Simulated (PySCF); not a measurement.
# Run report: SiH2F, single-point calculation

- system: SiH2F, multiplicity 2
- method: BHLYP/def2-TZVPP, UKS (PySCF 2.14.0)

The geometry was optimised with PBE0-D4/def2-TZVP.

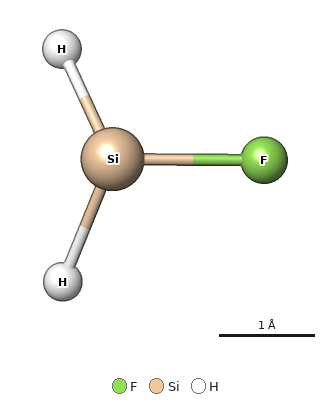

Figure 1. The input geometry (ball-and-stick view, seen at a tilt).

Input (calc.py):
```python
from pyscf import gto, dft

mol = gto.Mole()
mol.atom = '''
F     -2.406207     0.298167     1.615236
Si     0.089265    -0.035228    -0.071742
H     -0.715554    -0.374704    -2.748049
H      1.479828    -2.291930     0.876661
'''
mol.max_memory = 1860
mol.basis = 'def2-tzvpp'
mol.unit = 'bohr'
mol.spin = 1
mol.verbose = 3
mol.build()

ks = dft.UKS(mol)
ks.xc = 'bhandhlyp'
ks.grids.level = 5
ks.conv_tol = 1e-10
ks.kernel()
if not ks.converged:
    ks = ks.newton().run(ks.mo_coeff, ks.mo_occ)

e_final = ks.e_tot
print('E = %.10f Eh' % e_final)
```

Hardware: 1 thread of Arm Neoverse V1, 24 GiB of memory available, shared host.

Command:
```bash
OMP_NUM_THREADS=1 python calc.py
```

What the program printed:
```
WARN: HOMO -0.158913399240561 >= LUMO -0.158913399240561

converged SCF energy = -390.555361522664  <S^2> = 0.75223664  2S+1 = 2.0022354
E = -390.5553615227 Eh
```

Key numbers:

```tsv
quantity	value
outcome	converged
total energy	−390.555362 hartree
basis functions	101
⟨S²⟩	0.752
dipole moment	1.34 D
wall time	19 s
peak memory	0.51 GiB
```
